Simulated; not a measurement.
```xyz
13

C     1.5381   -0.0987    0.1503
C     0.4582    0.9022   -0.2399
C    -1.8432   -1.4831    0.7483
Ga   -1.4151    0.3040    0.0220
H     2.5499    0.2955   -0.0194
H     1.4742   -0.3745    1.2111
H     1.4560   -1.0313   -0.4231
H     0.5610    1.1963   -1.2968
H     0.5792    1.8451    0.3173
H    -2.5958    1.2789   -0.3580
H    -2.4348   -1.3860    1.6692
H    -2.4659   -2.0432    0.0370
H    -0.9516   -2.0802    0.9721
```

Geometry: PBE0-D3(BJ)/pcseg-1.

Method: isolated molecule in a Gaussian basis; Kohn-Sham density functional theory, functional PBE0.

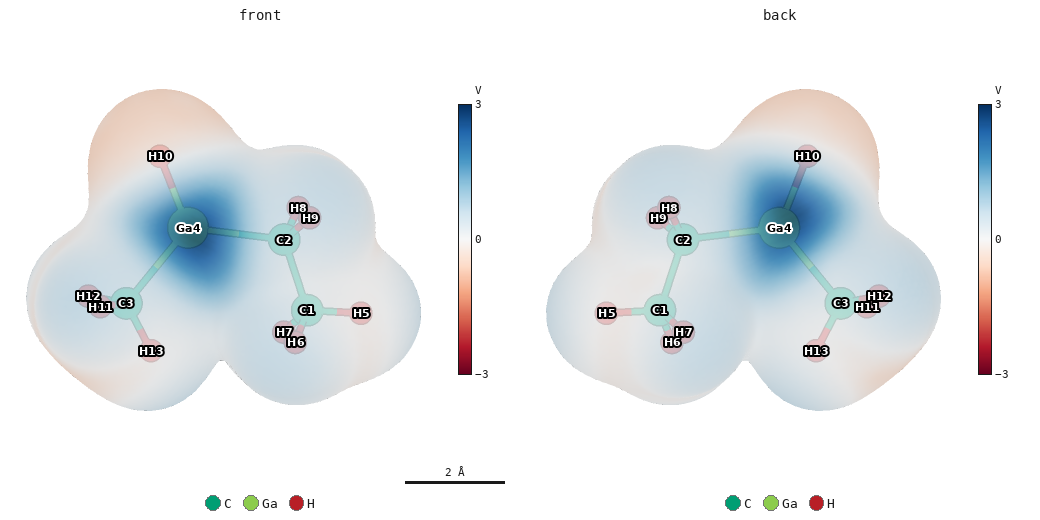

C$_{3}$H$_{9}$Ga (SMILES C[CH2][GaH][CH3]). The electrostatic potential painted on the density surface at 0.002 e/bohr³, seen from the front and from behind; the colour scale runs from red (negative) to blue (positive).

> Describe the electrostatic potential map.

The most negative region (about −0.6 V) lies over H10, the most positive (about +2.7 V) over Ga4.

Time and hardware: the run behind this (13 atoms in its input) needed 12 s of wall time on 2 threads of Arm Neoverse V1. Command: `dft run input.yaml --threads 2 --pin off --max-ram 4350MiB --events-out events.jsonl --progress --plain --runs-dir runs`. The host was shared, and the program was a development build.
